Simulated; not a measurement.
A series of calculations on C2H7NOTe

**1. Relaxation**

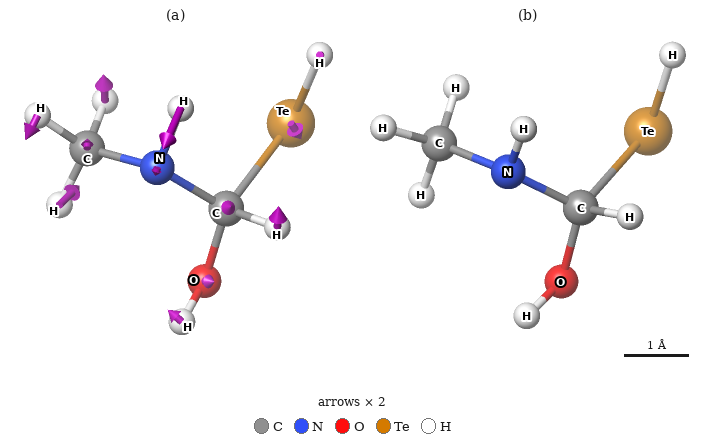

The structure of C2H7NOTe before (left) and after (right) a relaxation, at one scale. The purple arrows give the displacements, 2 times their true length.

Style: ball-and-stick. Shown face on.

The run was meant to prepare an end point of a later path (torsion) calculation, from a guessed geometry; whether the relaxed structure still is that end point isn't judged here.

Level of theory: RKS PBE0-D4/def2-SVP.

Input
```yaml
crystal:
  periodic: [false, false, false]
  atoms:
    - { symbol: C, position_ang: [-1.3794, -0.2745, 0.3903] }
    - { symbol: "N", position_ang: [-0.0264, -0.5675, 0.6299] }
    - { symbol: C, position_ang: [0.8378, -0.1194, -0.4659] }
    - { symbol: O, position_ang: [0.523, -0.6108, -1.6964] }
    - { symbol: Te, position_ang: [1.033, 2.0222, -0.5736] }
    - { symbol: H, position_ang: [-1.5722, 0.8828, 0.2798] }
    - { symbol: H, position_ang: [-1.7684, -0.7391, -0.5321] }
    - { symbol: H, position_ang: [-2.0063, -0.5662, 1.2245] }
    - { symbol: H, position_ang: [0.2759, -0.0692, 1.5557] }
    - { symbol: H, position_ang: [1.8999, -0.4925, -0.2156] }
    - { symbol: H, position_ang: [0.5634, -1.6053, -1.6338] }
    - { symbol: H, position_ang: [1.6966, 2.0845, 1.0712] }
basis:
  gaussian: { orbitals: def2-SVP }
hamiltonian:
  xc: pbe0
  dispersion: d4
relax:
  f_tol: 0.015
  max_steps: 40
output:
  orbitals: {}
```

Run as
```bash
dft run input.yaml --threads 2 --pin off --max-ram 3072MiB --backend cpu --events-out ev --progress --plain --runs-dir out
```

**Describe what moved and what it gained.**

After 8 accepted moves (9 points after the start) the energy has fallen by 63.0 kJ/mol. Largest force component: 2.4 eV/Å at the start, 0.01 eV/Å at the end. The line search rejected the trial step at point 5 of the run, counted from 0. H9 moves most after the best rigid fit: 0.44 Å. Largest moves by element: H 0.44 Å, Te 0.20 Å, C 0.13 Å, O 0.12 Å, N 0.07 Å. Near-neighbour distances that change, for instance: Te5–H12 1.775 → 1.669 Å, C3–Te5 2.153 → 2.259 Å, N2–H9 1.094 → 1.015 Å, C1–H6 1.178 → 1.107 Å. Among the angles between lasting bonds that change: O4–C3–Te5 109.6° → 101.0°, C1–N2–C3 112.1° → 118.6°, O4–C3–H10 107.0° → 113.5°. Cost: 37 s on 2 threads of Intel(R) Xeon(R) Platinum 8488C (Sapphire Rapids), on a shared host, peak memory 0.32 GiB.

**2. Relaxation**

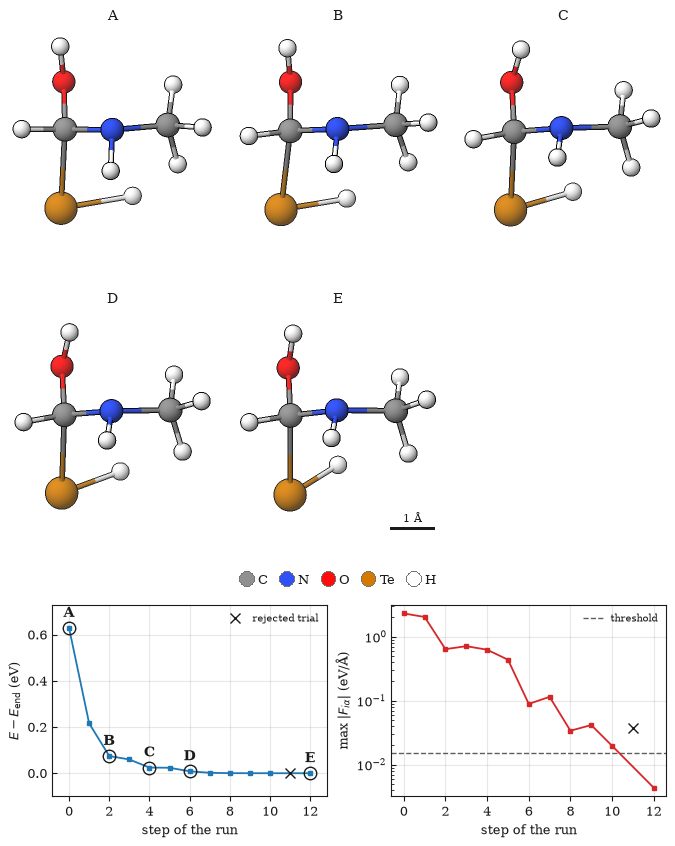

Frames of a relaxation of C$_{2}$H$_{7}$NOTe, marked on the history of the run. Style: ball-and-stick. Shown at a tilt.

The run was meant to prepare an end point of a later path (torsion) calculation, from a guessed geometry; whether the relaxed structure still is that end point isn't judged here.

Computed with an electronic-structure code, RKS PBE0-D4/def2-SVP. Settings: no spin polarisation; force threshold 0.015 eV/Å; at most 40 steps.

Question: What happens along the run?

Answer: After 11 accepted moves (12 points after the start) the energy has fallen by 0.629 eV. Largest force component: 2.3 eV/Å at the start, 0.0043 eV/Å at the end. The line search rejected the trial step at point 11 of the run, counted from 0. The largest move after the best rigid fit is that of an H atom, 0.77 Å. By element the largest moves are H 0.77 Å, Te 0.17 Å, C 0.11 Å, O 0.07 Å, N 0.06 Å. Some distances before and after: H–Te 1.775 → 1.663 Å, C–Te 2.153 → 2.259 Å, H–N 1.094 → 1.015 Å, C–H 1.178 → 1.109 Å. Bond angles that change, for instance: O–C–H 107.0° → 113.4°, C–N–C 112.1° → 117.9°, H–C–H 104.0° → 109.0°. Among other motions, groups turn about C–Te by about 25°. Cost: 46 s on 2 threads of Intel(R) Xeon(R) Platinum 8488C (Sapphire Rapids), on a shared host, peak memory 0.32 GiB. From step 0 to 2: an H atom moves most (0.30 Å), energy −0.555 eV. From step 2 to 4: an H atom moves most (0.22 Å), energy −0.050 eV. From step 4 to 6: an H atom moves most (0.12 Å), energy −0.016 eV. From step 6 to 12: an H atom moves most (0.27 Å), energy −0.008 eV.

| step | E − E(0), eV | largest force component, eV/Å | note |
| --- | --- | --- | --- |
| 0 | 0.0000 | 2.3124 |  |
| 1 | -0.4133 | 2.0387 |  |
| 2 | -0.5545 | 0.6394 |  |
| 3 | -0.5696 | 0.7120 |  |
| 4 | -0.6045 | 0.6266 |  |
| 5 | -0.6055 | 0.4374 |  |
| 6 | -0.6208 | 0.0890 |  |
| 7 | -0.6272 | 0.1148 |  |
| 8 | -0.6289 | 0.0339 |  |
| 9 | -0.6290 | 0.0416 |  |
| 10 | -0.6291 | 0.0197 |  |
| 11 | -0.6290 | 0.0380 | rejected |
| 12 | -0.6291 | 0.0043 |  |

**3. Path**

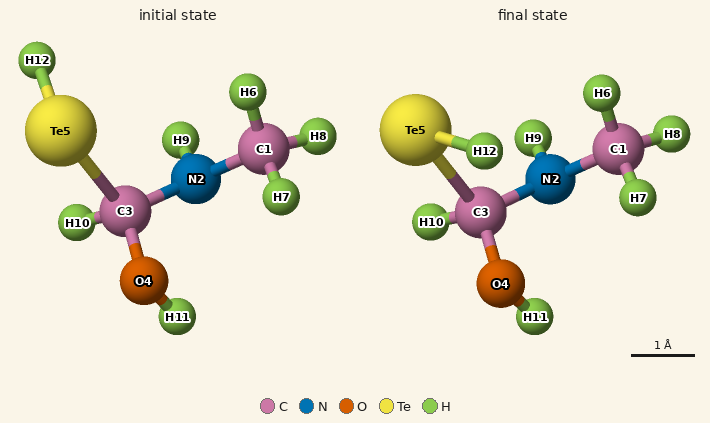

The two relaxed end points of a path for C$_{2}$H$_{7}$NOTe. A ball-and-stick model, seen face on.

Level of theory: RKS PBE0-D4/def2-SVP.

Set-up: 5 movable images; climbing image; force threshold 0.03 eV/Å; iteration limit 60.

Start:
```xyz
12

C    -1.4104   -0.1906    0.4099
N    -0.0351   -0.6034    0.5711
C     0.9118   -0.1719   -0.3720
O     0.6277   -0.6411   -1.6464
Te    1.0886    2.0466   -0.7604
H    -1.5575    0.8958    0.5656
H    -1.7403   -0.4230   -0.6121
H    -2.0490   -0.7478    1.1101
H     0.3027   -0.5054    1.5231
H     1.9179   -0.4507   -0.0149
H     0.4433   -1.5864   -1.5510
H     1.5771    2.3228    0.8109
```

End:
```xyz
12

C    -1.3164   -0.1059    0.4921
N    -0.0453   -0.7860    0.5807
C     1.0278   -0.2793   -0.1797
O     0.7831   -0.3783   -1.5389
Te    1.6075    1.8797    0.1483
H    -1.2891    0.9142    0.9252
H    -1.6077   -0.0138   -0.5636
H    -2.0893   -0.6928    1.0082
H     0.2315   -0.9632    1.5412
H     1.9527   -0.7947    0.1390
H     0.4291   -1.2695   -1.6758
H     0.3929    2.4346   -0.8426
```

> Predict the minimum-energy path and its barrier.

The energy climbs by 0.101 eV to image 3 and then falls by 0.054 eV, so the end point sits at +0.047 eV. The motion is a rotation about the C3–Te5 bond by about 145°. No bond forms or breaks between the ends. Bond angles that change up to the highest image, for instance: O4–C3–Te5 101.0° → 105.0°, Te5–C3–H10 103.4° → 100.8°. The band converged in 12 iterations, with a climbing image at the top. At the top, the vibrational analysis gives one imaginary mode (162i cm⁻¹), as a transition state must have.

Energies of the converged images:

```csv
image,path (Å),E (eV)
0,0.00,0.000
1,0.61,0.017
2,1.22,0.068
3,1.83,0.101
4,2.34,0.085
5,2.84,0.059
6,3.34,0.047
```

The geometry at the top of the path:

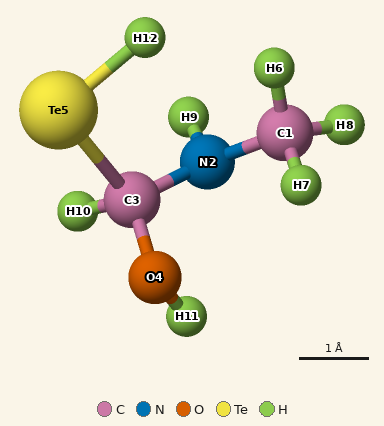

Cost: 3.4 min on 2 threads of Intel(R) Xeon(R) Platinum 8488C (Sapphire Rapids), on a shared host, peak memory 0.32 GiB.
